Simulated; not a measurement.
# Vibrations at C_Si in Si (Fd-3m)

Which modes are local to C_Si in Si (Fd-3m), and how do they shift with mass?

Main program and level: unnamed code; plane-wave PAW DFT, PBE; finite-displacement force constants among the atoms nearest to a defect, the others at rest; PAW set soft_1.

## Step 1: The structure

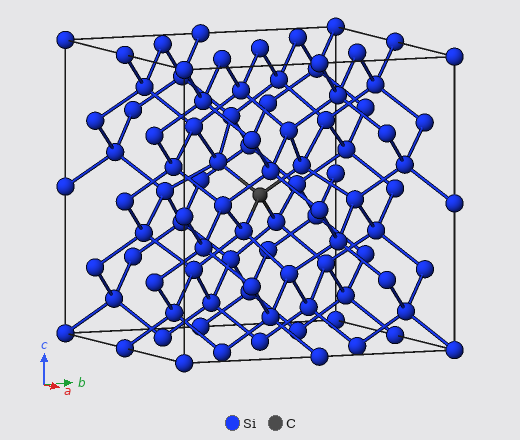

The starting structure, seen slightly off an axis (silicon blue, carbon dark grey). Bonds to atoms that aren't drawn are left out. Some periodic images of atoms are drawn too.

The cell holds 64 atoms: 63 Si and 1 C. Its edges and angles: a = 10.939 Å, b = 10.939 Å, c = 10.939 Å, α = 90.0°, β = 90.0°, γ = 90.0°. It derives from Si (space group Fd-3m). Nearest the centre at fractional (0.500, 0.500, 0.500): C57 at 0.00 Å, Si16 at 2.03 Å, Si61 at 2.03 Å, Si23 at 2.04 Å, Si38 at 2.04 Å, Si27 at 3.77 Å, Si58 at 3.77 Å, Si42 at 3.77 Å.

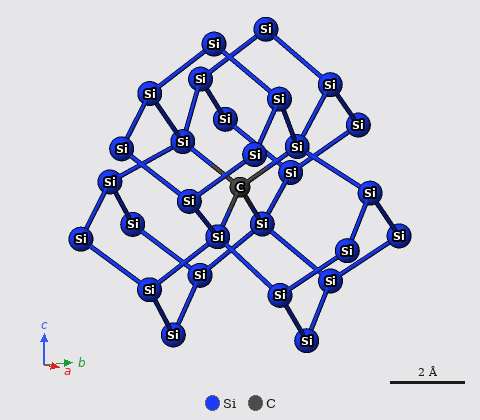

The atoms within 5 Å of the centre.

The cell's shortest repeat is 10.9 Å.

## Step 2: Vibrational modes, charge 0

Forces under small displacements give the force constants. A mode that lives on the defect needs only the atoms around it, at up to six displacements each.

The 5 atoms nearest to the defect's light atom are displaced in turn, the others stay at rest.

phon.q0/input.yaml reads:

```yaml
crystal:
  lattice:
    - [10.93908597, 0.0, 0.0]
    - [0.0, 10.93908597, 0.0]
    - [0.0, 0.0, 10.93908597]
  atoms:
    - { symbol: Si, position: [0.00012979429, 2.203008e-05, -0.00026036959] }
    - { symbol: Si, position: [-0.00034999075, 0.25021725064, 0.24987967947] }
    - { symbol: Si, position: [0.25024089284, -0.00038135715, 0.24986495369] }
    - { symbol: Si, position: [0.25024312252, 0.25018061014, -0.0006818514] }
    - { symbol: Si, position: [0.1249545681, 0.12492080162, 0.12462500296] }
    - { symbol: Si, position: [0.1254256059, 0.37485390961, 0.37454163557] }
    - { symbol: Si, position: [0.37495227036, 0.12530157988, 0.37454074516] }
    - { symbol: Si, position: [0.37492564661, 0.37486614554, 0.12503175466] }
    - { symbol: Si, position: [0.00010654276, 3.441742e-05, 0.49971854219] }
    - { symbol: Si, position: [0.00048474655, 0.25017928656, 0.74961889548] }
    - { symbol: Si, position: [0.25023526787, 0.00042242211, 0.74954975482] }
    - { symbol: Si, position: [0.25597835343, 0.25586339624, 0.49899552494] }
    - { symbol: Si, position: [0.12789922496, 0.12788103772, 0.6244850663] }
    - { symbol: Si, position: [0.12792186465, 0.37527933325, 0.87190561509] }
    - { symbol: Si, position: [0.37532631899, 0.1278089474, 0.87191900691] }
    - { symbol: Si, position: [0.39269632792, 0.39260689848, 0.60712104752] }
    - { symbol: Si, position: [0.00010040261, 0.49998387323, -0.00025875874] }
    - { symbol: Si, position: [0.00047975065, 0.7499015837, 0.24987489231] }
    - { symbol: Si, position: [0.25596203311, 0.49937257729, 0.2555863718] }
    - { symbol: Si, position: [0.2502841257, 0.74983466905, 0.00010478687] }
    - { symbol: Si, position: [0.12789216196, 0.62480158001, 0.12753578599] }
    - { symbol: Si, position: [0.12791815636, 0.87221007279, 0.37496584751] }
    - { symbol: Si, position: [0.39273917443, 0.60741340336, 0.39238275979] }
    - { symbol: Si, position: [0.37534575346, 0.87221232015, 0.12752787925] }
    - { symbol: Si, position: [0.00012500085, 0.50000534369, 0.49972422249] }
    - { symbol: Si, position: [-0.00034581706, 0.74984806699, 0.74957341188] }
    - { symbol: Si, position: [0.2559217665, 0.50069036433, 0.74386440114] }
    - { symbol: Si, position: [0.25594466053, 0.7441578506, 0.50040860379] }
    - { symbol: Si, position: [0.1253981221, 0.62520019295, 0.62489511259] }
    - { symbol: Si, position: [0.1249715378, 0.87512441781, 0.87485040864] }
    - { symbol: Si, position: [0.37496100825, 0.62514675176, 0.87438041179] }
    - { symbol: Si, position: [0.37492769047, 0.87470441193, 0.62488354265] }
    - { symbol: Si, position: [0.50013274686, 3.852021e-05, -0.00025913839] }
    - { symbol: Si, position: [0.49937562168, 0.2558955893, 0.2555832406] }
    - { symbol: Si, position: [0.74992627724, 0.000465768, 0.24987049352] }
    - { symbol: Si, position: [0.74997314215, 0.25016806358, 0.00013814675] }
    - { symbol: Si, position: [0.62484326214, 0.12790251433, 0.12757031784] }
    - { symbol: Si, position: [0.60749911915, 0.39265656262, 0.39230236777] }
    - { symbol: Si, position: [0.87226315663, 0.12786363044, 0.37498003986] }
    - { symbol: Si, position: [0.87224155379, 0.37529764979, 0.12756513767] }
    - { symbol: Si, position: [0.50012822314, 1.58405e-06, 0.49972389653] }
    - { symbol: Si, position: [0.50079237166, 0.25586720716, 0.74389339125] }
    - { symbol: Si, position: [0.74992128507, -0.00042183944, 0.74956669381] }
    - { symbol: Si, position: [0.74423321945, 0.25591848477, 0.50045442803] }
    - { symbol: Si, position: [0.62526651884, 0.12533517315, 0.62490122222] }
    - { symbol: Si, position: [0.62530224939, 0.37484126257, 0.8744336994] }
    - { symbol: Si, position: [0.87522356351, 0.12484140947, 0.87486451481] }
    - { symbol: Si, position: [0.87481678169, 0.37486874366, 0.62492370237] }
    - { symbol: Si, position: [0.50012044899, 0.50000023266, -0.00027296194] }
    - { symbol: Si, position: [0.50077783187, 0.74414993616, 0.25557115892] }
    - { symbol: Si, position: [0.74424521526, 0.5007595635, 0.25554885012] }
    - { symbol: Si, position: [0.74996648983, 0.74986151919, -0.00072022423] }
    - { symbol: Si, position: [0.62528174711, 0.62521003731, 0.12500536099] }
    - { symbol: Si, position: [0.62526614749, 0.87470006494, 0.37452343686] }
    - { symbol: Si, position: [0.87482360334, 0.62515309873, 0.37452959286] }
    - { symbol: Si, position: [0.87521077721, 0.87517617232, 0.12458561559] }
    - { symbol: C, position: [0.50010584785, 0.50001672515, 0.49974150771] }
    - { symbol: Si, position: [0.49942297976, 0.74415579729, 0.7438613968] }
    - { symbol: Si, position: [0.7442346154, 0.49933739483, 0.74386565495] }
    - { symbol: Si, position: [0.74425817039, 0.74413196517, 0.4989783307] }
    - { symbol: Si, position: [0.6074923851, 0.6074155508, 0.60710461673] }
    - { symbol: Si, position: [0.62483369343, 0.87218101963, 0.87190768089] }
    - { symbol: Si, position: [0.87229296449, 0.62473198166, 0.87191570309] }
    - { symbol: Si, position: [0.87227712105, 0.87220069247, 0.62446121291] }
  host:
    repeats: [2, 2, 2]
    atoms:
      - { symbol: Si, position: [0.0, 0.0, 0.0] }
      - { symbol: Si, position: [0.0, 0.5, 0.5] }
      # ... 6 more atoms of the perfect host
basis:
  ecutwfc: 420
  xc_grid: 2
hamiltonian:
  xc: pbe
  pseudopotentials: { kind: paw, paw: { folder: soft_1 } }
kpoints:
  mp_grid: { grid: [1, 1, 1] }
scf:
  occupations: { method: fermi_dirac, width: 0.01 }
  max_iter: 60
output: {}
checkpoint:
  read: "../q0.relax_smeared.run"
  write: "../phon.q0.run"
  compress: false
  write_wavefunctions: false
  write_every: 100000
phonons:
  supercell: [1, 1, 1]
  displaced_sites: [15, 22, 37, 56, 60]
```

Run with:

```sh
dft run input.yaml --threads 4 --pin off --max-ram 7536MiB --backend cpu --events-out ev --progress --plain --runs-dir out
```

Numbers of over 12 decimals in the logs are rounded to 6 here.

Log:

```text
[... repeated set-up lines and file paths are left out, and long positions are rounded to six places ...]
Engine: dft, aarch64-unknown-linux-gnu
Pseudopotentials: kind: paw
Pseudopotential: Si, paw, valence charge 4, recommended cutoff 420 eV (normal), soft_1/Si.paw
Pseudopotential: C, paw, valence charge 4, recommended cutoff 420 eV (normal), soft_1/C.paw
Functional definition: PBE
  parameter kappa = 0.804
  parameter beta = 0.066725
  exchange = pbe_x(kappa = kappa, mu = beta*pi^2/3)
  correlation = pbe_c(beta = beta)
Crystal: 64 atoms, lattice volume = 1309.010 Å³
Basis set: ecut = 420 eV, 25677 PW (Γ), exchange–correlation on 150×150×150 points (8 copies of the dense FFT grid, shifted against one another)
Bands: 192, of which v1, the nominal top of the filled ones, is band 128 counted from 1 (127 counted from 0)
Symmetry: 1 space group operations
k-points: 1
Non-local potential: Si, projectors of the file, l = 0: 2, l = 1: 2, l = 2: 1
Non-local potential: C, projectors of the file, l = 0: 2, l = 1: 2, l = 2: 1
PAW form: soft (Blöchl's): semilocal exchange-correlation on the pseudo side does not see the compensation charge
PAW one-centre angular grid: Si, 110 points (default); XC on 64 Gauss nodes
PAW one-centre angular grid: C, 110 points (default); XC on 64 Gauss nodes
Initial density: read from a saved state, or passed on in memory by an earlier SCF of this step, an earlier step, the calling program or the single point that the run made first
Initial wavefunctions: those read from a saved state, or passed on in memory by an earlier step or the calling program
Functional: x = pbe(κ = 0.804, μ = 0.219515), c = pbe(β = 0.066725)
iter 1 solved again at ethr=9.14e-12 eV; its pass at ethr=3.10e-3 eV (dr2=2.34e-8 eV) is discarded
SCF iter   1: F=—  HF=-40298.871812 eV  |F-HF|=—  |Δ(HF+E_count)|=         —  Δρ=1.12e-6  dr2=2.34e-8  ethr=9.14e-12  ⟨swp⟩=1.0  Hψ=534  notcnv=0
preconditioner: auto → Resta (q_TF=auto, 2.079 Å⁻¹)  ε∞=5.4  [insulator: Δε(μ)=0.597 eV  Ē_g=7.803 eV  σ=0.010 eV  W_gap=1.00  n_scr=202 (ndim 8)  ℏωp=16.4 eV  f_vac=0.000  D(μ)=0.00/eV (n_scr^D=0)  ε∞_Penn≈5.4]
SCF iter   2: F=—  HF=-40298.871812 eV  |F-HF|=—  |Δ(HF+E_count)|=   5.73e-9  Δρ=6.21e-7  dr2=7.94e-9  ethr=9.14e-12  ⟨swp⟩=2.0  Hψ=288  notcnv=0
SCF iter   3: F=—  HF=-40298.871812 eV  |F-HF|=—  |Δ(HF+E_count)|=   5.73e-9  Δρ=3.14e-7  dr2=2.23e-9  ethr=3.10e-12  ⟨swp⟩=2.0  Hψ=302  notcnv=0
SCF iter   4: F=—  HF=-40298.871812 eV  |F-HF|=—  |Δ(HF+E_count)|=  8.15e-10  Δρ=7.48e-8  dr2=1.19e-10  ethr=1.00e-12  ⟨swp⟩=2.0  Hψ=320  notcnv=0
SCF iter   5: F=-40298.871812 eV  HF=-40298.871812 eV  |F-HF|=7.28e-12  |Δ(HF+E_count)|=  5.82e-11  Δρ=1.70e-8  dr2=8.91e-12  ethr=1.00e-12  ⟨swp⟩=4.0  Hψ=580  notcnv=0
SCF 1 converged in 5 iterations: F = -40298.871812 eV  dr2 = 8.91e-12
[...]
SCF 2 converged in 8 iterations: F = -40298.871775 eV  dr2 = 7.10e-13
[...]
SCF 3 converged in 8 iterations: F = -40298.871774 eV  dr2 = 4.22e-12
[...]
SCF 4 converged in 8 iterations: F = -40298.871773 eV  dr2 = 7.15e-13
[...]
SCF 5 converged in 8 iterations: F = -40298.871777 eV  dr2 = 4.13e-12
[...]
SCF 6 converged in 8 iterations: F = -40298.871777 eV  dr2 = 9.80e-13
[...]
SCF 7 converged in 8 iterations: F = -40298.871773 eV  dr2 = 4.92e-12
[...]
SCF 8 converged in 8 iterations: F = -40298.871764 eV  dr2 = 7.00e-13
[...]
SCF 9 converged in 8 iterations: F = -40298.871785 eV  dr2 = 4.04e-12
[...]
SCF 10 converged in 8 iterations: F = -40298.871776 eV  dr2 = 9.79e-13
[...]
SCF 11 converged in 8 iterations: F = -40298.871773 eV  dr2 = 4.28e-12
[...]
SCF 12 converged in 8 iterations: F = -40298.871761 eV  dr2 = 7.04e-13
[...]
SCF 13 converged in 8 iterations: F = -40298.871788 eV  dr2 = 3.99e-12
[...]
eigensolver tolerance schedule calibrated: the retry pair's looser diagonalisation under-reported the residual by θ = 0.66 (0.11/decade); [...]
[...]
SCF 14 converged in 8 iterations: F = -40298.871776 eV  dr2 = 8.36e-13
[...]
eigensolver tolerance schedule calibrated: the retry pair's looser diagonalisation under-reported the residual by θ = 0.66 (0.11/decade); [...]
[...]
eigensolver tolerance schedule calibrated: the retry pair's looser diagonalisation under-reported the residual by θ = 0.66 (0.11/decade); [...]
[...]
SCF 27 converged in 8 iterations: F = -40298.871774 eV  dr2 = 5.24e-12
[...]
SCF 28 converged in 8 iterations: F = -40298.871769 eV  dr2 = 7.04e-13
[...]
SCF 29 converged in 8 iterations: F = -40298.871780 eV  dr2 = 4.60e-12
[...]
SCF 30 converged in 8 iterations: F = -40298.871780 eV  dr2 = 7.10e-13
[...]
SCF 31 converged in 8 iterations: F = -40298.871769 eV  dr2 = 3.92e-12
SCF converged after 5 iterations
Free energy (F): -40298.871812 eV
Harris-Foulkes:  -40298.871812 eV  (|F-HF|=7.28e-12)
Internal energy: -40298.871812 eV  (E = F + TS)
E sigma→0 (E₀):  -40298.871812 eV
Fermi energy:    6.281832 eV
--- Per-component energies (eV) ---
  E_band       = 251.159133
  E_kinetic    = 2629.640189
  E_local      = -1772.634272  (includes V_loc(G=0)·N_el)
  E_nonlocal   = 1443.301663
  E_hartree    = 551.526732
  E_xc         = -3584.846607
  E_vxc        = -3042.145450  (∫ρ·V_xc dr)
  E_paw        = -32330.255345  (= ΣΔE_a)
  E_vpaw       = -110.058802  (= ΣTr[D̂ρ^β])
  E_aug_tail   = 0.002335  (compensation charges beyond the density's cutoff)
  E_ewald      = -7235.606507
  E_smearing   = -0.000000  (= −TS)
  E_closure    = -0.000000  (closes the sum)
  Σ components = -40298.871812   (vs F -40298.871812, Δ=0.00e0)
--- Forces (eV/Å), atoms counted from 1 ---
  atom   1  Si    -0.00033353    -0.00147558    -0.00034050
  atom   2  Si    -0.00177791    -0.00290560     0.00089859
  [... 9 atoms left out ...]
  atom  12  Si    -0.00531477    -0.00424153     0.00125960
  [... 3 atoms left out ...]
  atom  16  Si     0.00008916    -0.00082401     0.00077155
  [... 6 atoms left out ...]
  atom  23  Si    -0.00408224     0.00051291    -0.00535737
  [... 3 atoms left out ...]
  atom  27  Si    -0.00069470     0.00305303     0.00174417
  [... 10 atoms left out ...]
  atom  38  Si     0.00020892    -0.00206067     0.00225857
  [... 3 atoms left out ...]
  atom  42  Si    -0.00026409    -0.00383000     0.00431796
  [... 14 atoms left out ...]
  atom  57  C      0.00011074    -0.00013100    -0.00023780
  atom  58  Si    -0.00349757     0.00413273     0.00229691
  atom  59  Si     0.00451281    -0.00143648     0.00412208
  [... 1 atom left out ...]
  atom  61  Si     0.00258384     0.00103632     0.00079307
  [... 3 atoms left out ...]
  max |Σ_I F_I| component: 3.80e-7 eV/Å
--- Band table (eV) ---
  k-point 0: bands = ["-6.6478", "-5.6201", "-4.7313", "-4.7311", [... 184 left out ...] "10.5682", "10.5683", "10.6631", "10.6632"]
--- Phonons: 30 displaced members + reference (amplitude 0.0025 Å, Σ member SCF iterations 237) ---
  symmetry images taken by strict's conditions (phonons.symmetry_images: auto; settled by no image being taken that strict refuses)
  force constants formed among 5 of 64 sites (Si 15, Si 22, Si 37, C 56, Si 60); the other 59 at rest. The modes move the named sites alone.
  the frequencies, the zero-point energy and the sums are of the block with the acoustic sum rule laid on its rows. Row sums over every site: 2.2e-5 eV/Å² at the most
  transpose residual: 1.7e-5 eV/Å²
  largest component of a force at the reference: 5.4e-3 eV/Å on a named site, 7.4e-3 eV/Å on a site at rest
  frequencies among the named sites at Γ of the cell (cm⁻¹): 248.67 248.69 248.70 328.65 328.69 328.74 350.79 350.81 350.86 359.30 359.34 373.82 558.29 558.51 558.73
  unstable modes among the named sites: 0
  frequencies as built, with no sum rule (cm⁻¹): 248.67 248.69 248.70 328.65 328.69 328.74 350.79 350.81 350.86 359.30 359.34 373.82 558.29 558.51 558.73
  zero-point energy: 0.344217 eV/cell   skipped modes (ω ≤ 0): 0
  not written: the harmonic force-constant file, the file of eigenvectors (these modes' are written with the force constants), the density of states and the dispersion, which are of every site
```

Run time: 2.9 min. Hardware: 4 threads of Arm Neoverse V1, shared host; peak memory 1.1 GiB; 11 min of CPU time.

In the SCF lines HF is the Harris–Foulkes energy and dr2 the Hartree energy of the density residual, in eV; the loop may stop once dr2 is under the threshold and the program's other checks hold. Hψ counts applications of the Hamiltonian.

Frequencies (cm⁻¹): 249, 249, 249, 329, 329, 329, 351, 351, 351, 359, 359, 374, 558, 559, 559.

The highest modes, neighbours within 0.3 cm⁻¹ together, with the atoms that hold the largest share of the mass-weighted motion:

```tsv
mode (cm⁻¹)	modes	mostly on	share
559	3	C57	0.82
374	1	4 Si atoms	1.00
359	2	4 Si atoms	1.00
351	3	4 Si atoms	1.00
329	3	4 Si atoms	1.00
```

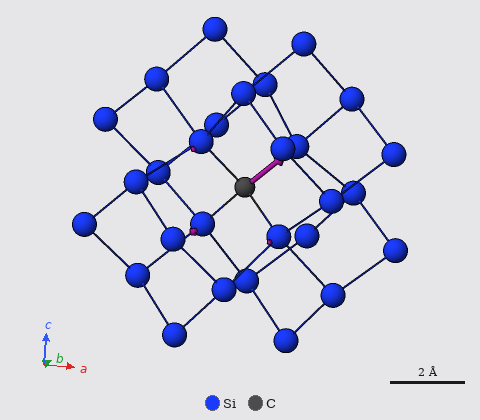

Displacements in the mode at 559 cm⁻¹; arrows are exaggerated.

The same force constants with one atom's mass changed (harmonic; one of equivalent atoms and modes; a selection: the three modes with most weight on each atom were tried, and rows pass where the shift fits the atom's share).

```tsv
atom	mass (u)	new mass (u)	mode (cm⁻¹)	with the new mass (cm⁻¹)	old over new
C57	12.011	13.003	559	541	1.033
C57	12.011	14.003	559	525	1.064
Si23	28.085	29.974	329	324	1.015
Si23	28.085	29.974	249	245	1.016
```

## Step 3: What came out

- atoms displaced: 5
- highest modes: 559 (3 modes), 374, 359 (2 modes), 351 (3 modes) cm⁻¹
- highest mode lies on: C57, share 0.82

The highest mode among the displaced atoms lies at 559 cm⁻¹, with a share of 0.82 on C57. More than 3 % above the host's highest zone-centre mode (503 cm⁻¹, from a linear-response run of the host's unit cell, which may be at another functional or a lower cutoff, so it is good to some per cent) lie 559 cm⁻¹ (3 modes, C57). A mode above the host's spectrum can't spread into the crystal, and holding atoms can only lower the highest mode, so that one is local unless the host has higher modes off the zone centre. In the relaxed cell the nearest neighbours of C57 are Si23 at 2.03 Å, Si61 at 2.03 Å and Si38 at 2.03 Å. Limits: harmonic modes at zero temperature, the far atoms held, one cell of 64 atoms sampled at the zone centre, and PBE's own bond lengths, which move frequencies by a few per cent.

[Logs are printed without paths, hosts, clocks, repeated set-up lines and the standing remarks that a program may print on its own settings, such as how far it seeks lower states.]

[Hosts, paths, dates, database ids (printed as entryN), source tags and the programs' standing remarks are cut or masked in the printed files.]

[For some hosts the program warned that the k-mesh of the response run may be too coarse for force constants and the static dielectric constant; such warnings are not shown here.]
